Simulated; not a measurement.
# Run report: BNH₅Cl, molecular dynamics (part 1 of 4)

The run: molecular dynamics of BNH₅Cl. Method and program: RKS B3LYP-D4/def2-SVP.

It belongs to a series of runs on one base structure; here: dynamics from the highest image of the converged band.

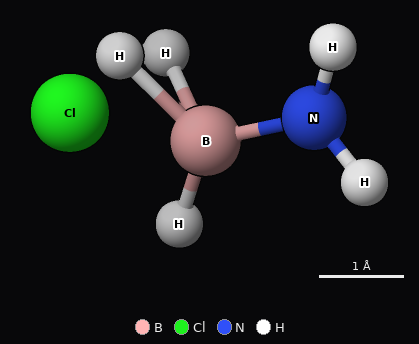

*The starting structure (ball-and-stick view, seen at a tilt).*

### The input
```yaml
crystal:
  periodic: [false, false, false]
  atoms:
    - { symbol: B, position_ang: [0.072215, 0.268383, -0.003567] }
    - { symbol: Cl, position_ang: [0.333267, 0.124404, 2.194573] }
    - { symbol: "N", position_ang: [1.234878, 0.026444, -0.761875] }
    - { symbol: H, position_ang: [1.329175, -0.865763, -1.23328] }
    - { symbol: H, position_ang: [2.130426, 0.44258, -0.534557] }
    - { symbol: H, position_ang: [-0.993417, -0.229831, -0.217174] }
    - { symbol: H, position_ang: [-0.130298, 1.607361, 0.137197] }
    - { symbol: H, position_ang: [0.064455, 1.296622, 1.014985] }
basis:
  gaussian: { orbitals: def2-SVP }
hamiltonian:
  xc: b3lyp
  dispersion: d4
md:
  timestep: 0.5
  n_steps: 200
  ensemble: nve
  temperature: 300.0
  initial_velocities: maxwell_boltzmann
  seed: 6346
```

Hardware: 1 thread of Arm Neoverse V1, 24 GiB of memory available, shared host.

Launched with:
```bash
dft run input.yaml --threads 1 --pin off --max-ram 2048MiB --backend cpu --events-out ev --progress --plain --runs-dir out
```

### Output
```
Engine: dft, aarch64-unknown-linux-gnu
Functional definition: B3LYP
  parameter a0 = 0.2
  parameter ax = 0.72
  parameter ac = 0.81
  exchange = (1 - a0 - ax)*slater_x + ax*b88_x + a0*exact_x
  correlation = (1 - ac)*vwn_rpa_c + ac*lyp_c
771 factors; integrals over basis functions are off by at most 4.3e-4 eV
mean field evaluation 1: about -14759.8787 eV, gradient 5.1e1 eV
mean field evaluation 2: about -14751.0262 eV, gradient 7.8e1 eV
mean field evaluation 4: about -14765.2442 eV, gradient 2.6e0 eV
mean field evaluation 8: about -14765.2873 eV, gradient 2.1e-1 eV
mean field evaluation 16: about -14765.2875 eV, gradient 3.3e-5 eV
mean field -14765.28747514 eV, -542.6143064402 hartree, gradient 3.3e-5 eV, S^2 0.000000; 0 other end points of the search recorded, 0 dependent functions left out
the calculation of the forces begins
reference -14765.28768582 eV, -542.6143141823 hartree; 17, 17 occupied and 54, 54 virtual orbitals, 771 factors
md step     0: t =     0.00 fs  T =   300.0 K  F+E_penalty+E_count = -14765.47359990 eV  E_kin = 0.232668 eV  conserved = -14765.24093190 eV  (25 SCF iters)
these checks for a lower state are left out or cut short: starts, cluster_reference, orbital_swaps, neighbouring_geometries, increment
771 factors; integrals over basis functions are off by at most 4.3e-4 eV
mean field -14765.28126464 eV, -542.6140782083 hartree, gradient 2.4e-5 eV, S^2 0.000000; 0 other end points of the search recorded, 0 dependent functions left out
the calculation of the forces begins
reference -14765.28147525 eV, -542.6140859481 hartree; 17, 17 occupied and 54, 54 virtual orbitals, 771 factors
md step     1: t =     0.50 fs  T =   291.7 K  F+E_penalty+E_count = -14765.46704557 eV  E_kin = 0.226228 eV  conserved = -14765.24081739 eV  (30 SCF iters, 3 dispersion substeps)
[... from here on the SCF iterations and repeated set-up lines of each step are left out, up to the last step ...]
md step     2: t =     1.00 fs  T =   269.5 K  F+E_penalty+E_count = -14765.44941779 eV  E_kin = 0.208975 eV  conserved = -14765.24044292 eV  (30 SCF iters, 3 dispersion substeps)
md step     3: t =     1.50 fs  T =   240.6 K  F+E_penalty+E_count = -14765.42658003 eV  E_kin = 0.186612 eV  conserved = -14765.23996754 eV  (30 SCF iters, 3 dispersion substeps)
md step     4: t =     2.00 fs  T =   214.3 K  F+E_penalty+E_count = -14765.40584753 eV  E_kin = 0.166213 eV  conserved = -14765.23963486 eV  (29 SCF iters, 3 dispersion substeps)
md step     5: t =     2.50 fs  T =   196.9 K  F+E_penalty+E_count = -14765.39233998 eV  E_kin = 0.152735 eV  conserved = -14765.23960543 eV  (29 SCF iters, 3 dispersion substeps)
md step     6: t =     3.00 fs  T =   189.2 K  F+E_penalty+E_count = -14765.38659668 eV  E_kin = 0.146762 eV  conserved = -14765.23983506 eV  (29 SCF iters, 3 dispersion substeps)
md step     7: t =     3.50 fs  T =   187.1 K  F+E_penalty+E_count = -14765.38519575 eV  E_kin = 0.145070 eV  conserved = -14765.24012607 eV  (29 SCF iters, 3 dispersion substeps)
md step     8: t =     4.00 fs  T =   184.9 K  F+E_penalty+E_count = -14765.38366759 eV  E_kin = 0.143377 eV  conserved = -14765.24029010 eV  (29 SCF iters, 3 dispersion substeps)
md step     9: t =     4.50 fs  T =   179.4 K  F+E_penalty+E_count = -14765.37936354 eV  E_kin = 0.139104 eV  conserved = -14765.24025985 eV  (29 SCF iters, 3 dispersion substeps)
md step    10: t =     5.00 fs  T =   170.8 K  F+E_penalty+E_count = -14765.37258544 eV  E_kin = 0.132502 eV  conserved = -14765.24008334 eV  (29 SCF iters, 3 dispersion substeps)
md step    11: t =     5.50 fs  T =   162.6 K  F+E_penalty+E_count = -14765.36595203 eV  E_kin = 0.126095 eV  conserved = -14765.23985712 eV  (29 SCF iters, 3 dispersion substeps)
md step    12: t =     6.00 fs  T =   158.9 K  F+E_penalty+E_count = -14765.36293950 eV  E_kin = 0.123270 eV  conserved = -14765.23966992 eV  (29 SCF iters, 3 dispersion substeps)
md step    13: t =     6.50 fs  T =   163.6 K  F+E_penalty+E_count = -14765.36647016 eV  E_kin = 0.126890 eV  conserved = -14765.23957983 eV  (29 SCF iters, 3 dispersion substeps)
md step    14: t =     7.00 fs  T =   178.4 K  F+E_penalty+E_count = -14765.37795736 eV  E_kin = 0.138344 eV  conserved = -14765.23961308 eV  (29 SCF iters, 3 dispersion substeps)
md step    15: t =     7.50 fs  T =   202.6 K  F+E_penalty+E_count = -14765.39686915 eV  E_kin = 0.157101 eV  conserved = -14765.23976771 eV  (29 SCF iters, 3 dispersion substeps)
md step    16: t =     8.00 fs  T =   233.1 K  F+E_penalty+E_count = -14765.42076971 eV  E_kin = 0.180757 eV  conserved = -14765.24001321 eV  (29 SCF iters, 3 dispersion substeps)
md step    17: t =     8.50 fs  T =   265.0 K  F+E_penalty+E_count = -14765.44584396 eV  E_kin = 0.205559 eV  conserved = -14765.24028468 eV  (26 SCF iters, 3 dispersion substeps)
md step    18: t =     9.00 fs  T =   293.3 K  F+E_penalty+E_count = -14765.46795802 eV  E_kin = 0.227472 eV  conserved = -14765.24048599 eV  (29 SCF iters, 3 dispersion substeps)
md step    19: t =     9.50 fs  T =   314.2 K  F+E_penalty+E_count = -14765.48416799 eV  E_kin = 0.243650 eV  conserved = -14765.24051815 eV  (29 SCF iters, 3 dispersion substeps)
md step    20: t =    10.00 fs  T =   327.3 K  F+E_penalty+E_count = -14765.49419789 eV  E_kin = 0.253857 eV  conserved = -14765.24034118 eV  (29 SCF iters, 3 dispersion substeps)
md step    21: t =    10.50 fs  T =   336.4 K  F+E_penalty+E_count = -14765.50095619 eV  E_kin = 0.260921 eV  conserved = -14765.24003483 eV  (29 SCF iters, 3 dispersion substeps)
md step    22: t =    11.00 fs  T =   347.4 K  F+E_penalty+E_count = -14765.50925190 eV  E_kin = 0.269466 eV  conserved = -14765.23978553 eV  (29 SCF iters, 3 dispersion substeps)
md step    23: t =    11.50 fs  T =   365.2 K  F+E_penalty+E_count = -14765.52299732 eV  E_kin = 0.283235 eV  conserved = -14765.23976246 eV  (29 SCF iters, 3 dispersion substeps)
md step    24: t =    12.00 fs  T =   390.4 K  F+E_penalty+E_count = -14765.54272178 eV  E_kin = 0.302745 eV  conserved = -14765.23997702 eV  (29 SCF iters, 3 dispersion substeps)
md step    25: t =    12.50 fs  T =   419.2 K  F+E_penalty+E_count = -14765.56539604 eV  E_kin = 0.325124 eV  conserved = -14765.24027217 eV  (29 SCF iters, 3 dispersion substeps)
md step    26: t =    13.00 fs  T =   446.5 K  F+E_penalty+E_count = -14765.58671334 eV  E_kin = 0.346257 eV  conserved = -14765.24045641 eV  (29 SCF iters, 3 dispersion substeps)
md step    27: t =    13.50 fs  T =   468.7 K  F+E_penalty+E_count = -14765.60394310 eV  E_kin = 0.363506 eV  conserved = -14765.24043746 eV  (29 SCF iters, 3 dispersion substeps)
md step    28: t =    14.00 fs  T =   486.3 K  F+E_penalty+E_count = -14765.61739145 eV  E_kin = 0.377143 eV  conserved = -14765.24024892 eV  (29 SCF iters, 3 dispersion substeps)
md step    29: t =    14.50 fs  T =   502.9 K  F+E_penalty+E_count = -14765.62998668 eV  E_kin = 0.389995 eV  conserved = -14765.23999162 eV  (29 SCF iters, 3 dispersion substeps)
md step    30: t =    15.00 fs  T =   523.5 K  F+E_penalty+E_count = -14765.64577789 eV  E_kin = 0.406010 eV  conserved = -14765.23976761 eV  (29 SCF iters, 3 dispersion substeps)
md step    31: t =    15.50 fs  T =   552.7 K  F+E_penalty+E_count = -14765.66833645 eV  E_kin = 0.428690 eV  conserved = -14765.23964681 eV  (29 SCF iters, 3 dispersion substeps)
md step    32: t =    16.00 fs  T =   593.1 K  F+E_penalty+E_count = -14765.69961340 eV  E_kin = 0.459951 eV  conserved = -14765.23966261 eV  (29 SCF iters, 3 dispersion substeps)
md step    33: t =    16.50 fs  T =   644.1 K  F+E_penalty+E_count = -14765.73937318 eV  E_kin = 0.499556 eV  conserved = -14765.23981707 eV  (29 SCF iters, 3 dispersion substeps)
md step    34: t =    17.00 fs  T =   702.8 K  F+E_penalty+E_count = -14765.78516387 eV  E_kin = 0.545084 eV  conserved = -14765.24007960 eV  (29 SCF iters, 3 dispersion substeps)
md step    35: t =    17.50 fs  T =   763.9 K  F+E_penalty+E_count = -14765.83283450 eV  E_kin = 0.592452 eV  conserved = -14765.24038260 eV  (26 SCF iters, 3 dispersion substeps)
md step    36: t =    18.00 fs  T =   821.4 K  F+E_penalty+E_count = -14765.87764820 eV  E_kin = 0.637025 eV  conserved = -14765.24062335 eV  (29 SCF iters, 3 dispersion substeps)
md step    37: t =    18.50 fs  T =   870.6 K  F+E_penalty+E_count = -14765.91589946 eV  E_kin = 0.675205 eV  conserved = -14765.24069482 eV  (29 SCF iters, 3 dispersion substeps)
md step    38: t =    19.00 fs  T =   910.3 K  F+E_penalty+E_count = -14765.94652458 eV  E_kin = 0.705976 eV  conserved = -14765.24054893 eV  (29 SCF iters, 3 dispersion substeps)
md step    39: t =    19.50 fs  T =   943.2 K  F+E_penalty+E_count = -14765.97174194 eV  E_kin = 0.731481 eV  conserved = -14765.24026135 eV  (29 SCF iters, 3 dispersion substeps)
md step    40: t =    20.00 fs  T =   974.5 K  F+E_penalty+E_count = -14765.99583732 eV  E_kin = 0.755817 eV  conserved = -14765.24002016 eV  (29 SCF iters, 3 dispersion substeps)
md step    41: t =    20.50 fs  T =  1008.7 K  F+E_penalty+E_count = -14766.02234343 eV  E_kin = 0.782338 eV  conserved = -14765.24000493 eV  (29 SCF iters, 3 dispersion substeps)
md step    42: t =    21.00 fs  T =  1045.9 K  F+E_penalty+E_count = -14766.05141880 eV  E_kin = 0.811179 eV  conserved = -14765.24023986 eV  (29 SCF iters, 3 dispersion substeps)
md step    43: t =    21.50 fs  T =  1081.7 K  F+E_penalty+E_count = -14766.07950218 eV  E_kin = 0.838928 eV  conserved = -14765.24057426 eV  (29 SCF iters, 3 dispersion substeps)
md step    44: t =    22.00 fs  T =  1109.8 K  F+E_penalty+E_count = -14766.10152348 eV  E_kin = 0.860715 eV  conserved = -14765.24080815 eV  (29 SCF iters, 3 dispersion substeps)
md step    45: t =    22.50 fs  T =  1125.7 K  F+E_penalty+E_count = -14766.11389075 eV  E_kin = 0.873063 eV  conserved = -14765.24082798 eV  (29 SCF iters, 3 dispersion substeps)
md step    46: t =    23.00 fs  T =  1129.0 K  F+E_penalty+E_count = -14766.11626209 eV  E_kin = 0.875620 eV  conserved = -14765.24064259 eV  (29 SCF iters, 3 dispersion substeps)
md step    47: t =    23.50 fs  T =  1123.3 K  F+E_penalty+E_count = -14766.11149051 eV  E_kin = 0.871154 eV  conserved = -14765.24033656 eV  (29 SCF iters, 3 dispersion substeps)
md step    48: t =    24.00 fs  T =  1114.5 K  F+E_penalty+E_count = -14766.10435934 eV  E_kin = 0.864347 eV  conserved = -14765.24001256 eV  (29 SCF iters, 3 dispersion substeps)
md step    49: t =    24.50 fs  T =  1109.1 K  F+E_penalty+E_count = -14766.09996651 eV  E_kin = 0.860206 eV  conserved = -14765.23976070 eV  (29 SCF iters, 3 dispersion substeps)
md step    50: t =    25.00 fs  T =  1112.3 K  F+E_penalty+E_count = -14766.10227243 eV  E_kin = 0.862624 eV  conserved = -14765.23964805 eV  (29 SCF iters, 3 dispersion substeps)
md step    51: t =    25.50 fs  T =  1126.0 K  F+E_penalty+E_count = -14766.11302302 eV  E_kin = 0.873312 eV  conserved = -14765.23971090 eV  (29 SCF iters, 3 dispersion substeps)
md step    52: t =    26.00 fs  T =  1149.2 K  F+E_penalty+E_count = -14766.13119617 eV  E_kin = 0.891254 eV  conserved = -14765.23994175 eV  (29 SCF iters, 3 dispersion substeps)
md step    53: t =    26.50 fs  T =  1177.1 K  F+E_penalty+E_count = -14766.15317354 eV  E_kin = 0.912897 eV  conserved = -14765.24027641 eV  (26 SCF iters, 3 dispersion substeps)
md step    54: t =    27.00 fs  T =  1203.3 K  F+E_penalty+E_count = -14766.17380396 eV  E_kin = 0.933207 eV  conserved = -14765.24059671 eV  (28 SCF iters, 3 dispersion substeps)
md step    55: t =    27.50 fs  T =  1221.7 K  F+E_penalty+E_count = -14766.18827945 eV  E_kin = 0.947519 eV  conserved = -14765.24076038 eV  (28 SCF iters, 3 dispersion substeps)
md step    56: t =    28.00 fs  T =  1229.6 K  F+E_penalty+E_count = -14766.19432026 eV  E_kin = 0.953657 eV  conserved = -14765.24066315 eV  (28 SCF iters, 3 dispersion substeps)
md step    57: t =    28.50 fs  T =  1229.3 K  F+E_penalty+E_count = -14766.19369399 eV  E_kin = 0.953377 eV  conserved = -14765.24031657 eV  (28 SCF iters, 3 dispersion substeps)
md step    58: t =    29.00 fs  T =  1227.5 K  F+E_penalty+E_count = -14766.19192101 eV  E_kin = 0.952034 eV  conserved = -14765.23988660 eV  (28 SCF iters, 3 dispersion substeps)
md step    59: t =    29.50 fs  T =  1232.7 K  F+E_penalty+E_count = -14766.19568281 eV  E_kin = 0.956060 eV  conserved = -14765.23962325 eV  (28 SCF iters, 3 dispersion substeps)
md step    60: t =    30.00 fs  T =  1249.9 K  F+E_penalty+E_count = -14766.20905211 eV  E_kin = 0.969359 eV  conserved = -14765.23969305 eV  (28 SCF iters, 3 dispersion substeps)
md step    61: t =    30.50 fs  T =  1277.7 K  F+E_penalty+E_count = -14766.23101125 eV  E_kin = 0.990960 eV  conserved = -14765.24005108 eV  (28 SCF iters, 3 dispersion substeps)
md step    62: t =    31.00 fs  T =  1309.5 K  F+E_penalty+E_count = -14766.25609584 eV  E_kin = 1.015612 eV  conserved = -14765.24048362 eV  (28 SCF iters, 3 dispersion substeps)
md step    63: t =    31.50 fs  T =  1336.8 K  F+E_penalty+E_count = -14766.27756691 eV  E_kin = 1.036794 eV  conserved = -14765.24077284 eV  (28 SCF iters, 3 dispersion substeps)
md step    64: t =    32.00 fs  T =  1353.8 K  F+E_penalty+E_count = -14766.29073923 eV  E_kin = 1.049917 eV  conserved = -14765.24082262 eV  (28 SCF iters, 3 dispersion substeps)
md step    65: t =    32.50 fs  T =  1358.9 K  F+E_penalty+E_count = -14766.29456227 eV  E_kin = 1.053895 eV  conserved = -14765.24066680 eV  (28 SCF iters, 3 dispersion substeps)
md step    66: t =    33.00 fs  T =  1354.9 K  F+E_penalty+E_count = -14766.29121898 eV  E_kin = 1.050813 eV  conserved = -14765.24040594 eV  (28 SCF iters, 3 dispersion substeps)
md step    67: t =    33.50 fs  T =  1346.7 K  F+E_penalty+E_count = -14766.28462258 eV  E_kin = 1.044478 eV  conserved = -14765.24014458 eV  (28 SCF iters, 3 dispersion substeps)
md step    68: t =    34.00 fs  T =  1339.4 K  F+E_penalty+E_count = -14766.27877686 eV  E_kin = 1.038819 eV  conserved = -14765.23995791 eV  (28 SCF iters, 3 dispersion substeps)
md step    69: t =    34.50 fs  T =  1336.7 K  F+E_penalty+E_count = -14766.27655506 eV  E_kin = 1.036671 eV  conserved = -14765.23988379 eV  (28 SCF iters, 3 dispersion substeps)
md step    70: t =    35.00 fs  T =  1339.9 K  F+E_penalty+E_count = -14766.27906515 eV  E_kin = 1.039139 eV  conserved = -14765.23992661 eV  (28 SCF iters, 3 dispersion substeps)
md step    71: t =    35.50 fs  T =  1348.1 K  F+E_penalty+E_count = -14766.28557747 eV  E_kin = 1.045518 eV  conserved = -14765.24005987 eV  (28 SCF iters, 3 dispersion substeps)
md step    72: t =    36.00 fs  T =  1358.7 K  F+E_penalty+E_count = -14766.29396784 eV  E_kin = 1.053740 eV  conserved = -14765.24022767 eV  (25 SCF iters, 3 dispersion substeps)
md step    73: t =    36.50 fs  T =  1368.4 K  F+E_penalty+E_count = -14766.30164165 eV  E_kin = 1.061293 eV  conserved = -14765.24034851 eV  (28 SCF iters, 3 dispersion substeps)
md step    74: t =    37.00 fs  T =  1375.1 K  F+E_penalty+E_count = -14766.30682406 eV  E_kin = 1.066483 eV  conserved = -14765.24034075 eV  (28 SCF iters, 3 dispersion substeps)
md step    75: t =    37.50 fs  T =  1379.1 K  F+E_penalty+E_count = -14766.30977702 eV  E_kin = 1.069599 eV  conserved = -14765.24017840 eV  (27 SCF iters, 3 dispersion substeps)
md step    76: t =    38.00 fs  T =  1383.7 K  F+E_penalty+E_count = -14766.31308916 eV  E_kin = 1.073142 eV  conserved = -14765.23994760 eV  (27 SCF iters, 3 dispersion substeps)
md step    77: t =    38.50 fs  T =  1393.1 K  F+E_penalty+E_count = -14766.32027968 eV  E_kin = 1.080453 eV  conserved = -14765.23982667 eV  (28 SCF iters, 3 dispersion substeps)
md step    78: t =    39.00 fs  T =  1409.5 K  F+E_penalty+E_count = -14766.33312235 eV  E_kin = 1.093168 eV  conserved = -14765.23995439 eV  (28 SCF iters, 3 dispersion substeps)
md step    79: t =    39.50 fs  T =  1430.4 K  F+E_penalty+E_count = -14766.34962962 eV  E_kin = 1.109335 eV  conserved = -14765.24029487 eV  (28 SCF iters, 3 dispersion substeps)
md step    80: t =    40.00 fs  T =  1449.2 K  F+E_penalty+E_count = -14766.36461303 eV  E_kin = 1.123963 eV  conserved = -14765.24064962 eV  (28 SCF iters, 3 dispersion substeps)
md step    81: t =    40.50 fs  T =  1459.3 K  F+E_penalty+E_count = -14766.37262002 eV  E_kin = 1.131805 eV  conserved = -14765.24081463 eV  (28 SCF iters, 3 dispersion substeps)
md step    82: t =    41.00 fs  T =  1457.4 K  F+E_penalty+E_count = -14766.37101445 eV  E_kin = 1.130298 eV  conserved = -14765.24071617 eV  (28 SCF iters, 3 dispersion substeps)
md step    83: t =    41.50 fs  T =  1445.1 K  F+E_penalty+E_count = -14766.36118311 eV  E_kin = 1.120761 eV  conserved = -14765.24042240 eV  (27 SCF iters, 3 dispersion substeps)
md step    84: t =    42.00 fs  T =  1428.0 K  F+E_penalty+E_count = -14766.34759379 eV  E_kin = 1.107524 eV  conserved = -14765.24006999 eV  (28 SCF iters, 3 dispersion substeps)
md step    85: t =    42.50 fs  T =  1413.1 K  F+E_penalty+E_count = -14766.33573237 eV  E_kin = 1.095943 eV  conserved = -14765.23978901 eV  (28 SCF iters, 3 dispersion substeps)
md step    86: t =    43.00 fs  T =  1406.0 K  F+E_penalty+E_count = -14766.33006765 eV  E_kin = 1.090407 eV  conserved = -14765.23966026 eV  (28 SCF iters, 3 dispersion substeps)
md step    87: t =    43.50 fs  T =  1409.3 K  F+E_penalty+E_count = -14766.33270756 eV  E_kin = 1.092994 eV  conserved = -14765.23971317 eV  (28 SCF iters, 3 dispersion substeps)
md step    88: t =    44.00 fs  T =  1422.2 K  F+E_penalty+E_count = -14766.34289878 eV  E_kin = 1.102971 eV  conserved = -14765.23992816 eV  (28 SCF iters, 3 dispersion substeps)
md step    89: t =    44.50 fs  T =  1440.3 K  F+E_penalty+E_count = -14766.35732196 eV  E_kin = 1.117077 eV  conserved = -14765.24024459 eV  (27 SCF iters, 3 dispersion substeps)
md step    90: t =    45.00 fs  T =  1457.7 K  F+E_penalty+E_count = -14766.37107246 eV  E_kin = 1.130507 eV  conserved = -14765.24056588 eV  (27 SCF iters, 3 dispersion substeps)
md step    91: t =    45.50 fs  T =  1467.9 K  F+E_penalty+E_count = -14766.37922122 eV  E_kin = 1.138450 eV  conserved = -14765.24077075 eV  (25 SCF iters, 3 dispersion substeps)
md step    92: t =    46.00 fs  T =  1467.3 K  F+E_penalty+E_count = -14766.37873186 eV  E_kin = 1.137986 eV  conserved = -14765.24074541 eV  (28 SCF iters, 3 dispersion substeps)
md step    93: t =    46.50 fs  T =  1456.7 K  F+E_penalty+E_count = -14766.37017966 eV  E_kin = 1.129732 eV  conserved = -14765.24044794 eV  (28 SCF iters, 3 dispersion substeps)
md step    94: t =    47.00 fs  T =  1441.9 K  F+E_penalty+E_count = -14766.35829035 eV  E_kin = 1.118315 eV  conserved = -14765.23997500 eV  (27 SCF iters, 3 dispersion substeps)
md step    95: t =    47.50 fs  T =  1432.2 K  F+E_penalty+E_count = -14766.35035232 eV  E_kin = 1.110791 eV  conserved = -14765.23956178 eV  (27 SCF iters, 3 dispersion substeps)
md step    96: t =    48.00 fs  T =  1435.3 K  F+E_penalty+E_count = -14766.35263658 eV  E_kin = 1.113182 eV  conserved = -14765.23945441 eV  (27 SCF iters, 3 dispersion substeps)
md step    97: t =    48.50 fs  T =  1453.2 K  F+E_penalty+E_count = -14766.36674903 eV  E_kin = 1.127018 eV  conserved = -14765.23973093 eV  (28 SCF iters, 3 dispersion substeps)
md step    98: t =    49.00 fs  T =  1480.5 K  F+E_penalty+E_count = -14766.38849758 eV  E_kin = 1.148255 eV  conserved = -14765.24024280 eV  (27 SCF iters, 3 dispersion substeps)
md step    99: t =    49.50 fs  T =  1507.8 K  F+E_penalty+E_count = -14766.41011505 eV  E_kin = 1.169389 eV  conserved = -14765.24072610 eV  (28 SCF iters, 3 dispersion substeps)
md step   100: t =    50.00 fs  T =  1525.5 K  F+E_penalty+E_count = -14766.42414102 eV  E_kin = 1.183148 eV  conserved = -14765.24099256 eV  (27 SCF iters, 3 dispersion substeps)
md step   101: t =    50.50 fs  T =  1528.4 K  F+E_penalty+E_count = -14766.42636563 eV  E_kin = 1.185370 eV  conserved = -14765.24099539 eV  (27 SCF iters, 3 dispersion substeps)
md step   102: t =    51.00 fs  T =  1516.1 K  F+E_penalty+E_count = -14766.41665968 eV  E_kin = 1.175861 eV  conserved = -14765.24079819 eV  (28 SCF iters, 3 dispersion substeps)
```

Timing: the B3LYP-D4/def2-SVP dynamics run behind this (8 atoms in its input) took 6.8 min of wall time on one thread of Arm Neoverse V1. The machine was shared, so the time is rough. The program was a development build.
